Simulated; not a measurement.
Consider TiSi3O8.

```cif
data_structure
_symmetry_space_group_name_H-M 'P 1'
_symmetry_Int_Tables_number 1
_cell_length_a 9.4689
_cell_length_b 3.5571
_cell_length_c 7.1067
_cell_angle_alpha 90.000
_cell_angle_beta 111.777
_cell_angle_gamma 90.000
_cell_volume 222.28
loop_
_atom_site_label
_atom_site_type_symbol
_atom_site_fract_x
_atom_site_fract_y
_atom_site_fract_z
_atom_site_occupancy
Ti1 Ti 0.50607 0.50000 0.99938 1
Ti2 Ti 0.00607 0.00000 0.99938 1
Si1 Si 0.74016 0.00000 0.62022 1
Si2 Si 0.24016 0.50000 0.62022 1
O1 O 0.53795 0.00000 0.52090 1
O2 O 0.03795 0.50000 0.52090 1
O3 O 0.78299 0.00000 0.89058 1
O4 O 0.28299 0.50000 0.89058 1
O5 O 0.94357 0.00000 0.71284 1
O6 O 0.44357 0.50000 0.71284 1
O7 O 0.69672 0.50000 0.60062 1
O8 O 0.19672 0.00000 0.60062 1
Si3 Si 0.99250 0.00000 0.49842 1
Si4 Si 0.49250 0.50000 0.49842 1
Si5 Si 0.75987 0.00000 0.13023 1
Si6 Si 0.25987 0.50000 0.13023 1
O9 O 0.56497 0.00000 0.03171 1
O10 O 0.06497 0.50000 0.03171 1
O11 O 0.78741 0.00000 0.39386 1
O12 O 0.28741 0.50000 0.39386 1
O13 O 0.95654 0.00000 0.23767 1
O14 O 0.45654 0.50000 0.23767 1
O15 O 0.73125 0.50000 0.11358 1
O16 O 0.23125 0.00000 0.11358 1
```

Space group Cm; a cell that goes back to a database of computed crystals (as listed there, or changed since), not necessarily the ambient phase; started from the anatase host prototype, which need not be the ambient phase; computed pressure about 8 GPa in this cell; computed without spin polarisation.

These are results of DFT, PBE, plane waves, PAW, not measurements.

Q: What will maps of the valence pseudo-density and electron localisation function show?

A: Si–O (1.71 Å): ρ is about 1 e/Å³ halfway; the ELF peaks at about 0.85 between the atoms.
Si–O (1.78 Å): ρ is about 0.94 e/Å³ halfway; the ELF peaks at about 0.85 between the atoms.
Si–O (1.78 Å): ρ at the midpoint is about 0.94 e/Å³; the ELF peaks at about 0.85 between the atoms.
Ti–O (1.92 Å): the density is about 0.76 e/Å³ at the midpoint; the ELF peaks at about 0.85 in the valence shell of O, 0.6 Å from its nucleus, and is about 0.20 at the midpoint (no localised pair shows between them).

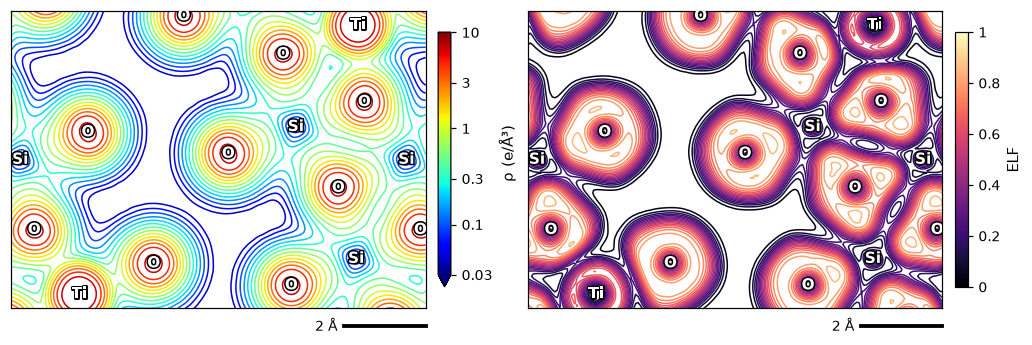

Computed valence pseudo-density and electron localisation function on the (010) plane of the conventional cell, in this order. 

The density is the valence pseudo-density of a PAW calculation; it isn't the true density close to the nuclei.

The PBE band structure behind this (12 atoms in its input) took 6.6 s of wall time on one NVIDIA H100 GPU, with 2 threads of AMD EPYC 7R13 (Zen 3). The machine was shared, so the time is rough. The program was a development build.
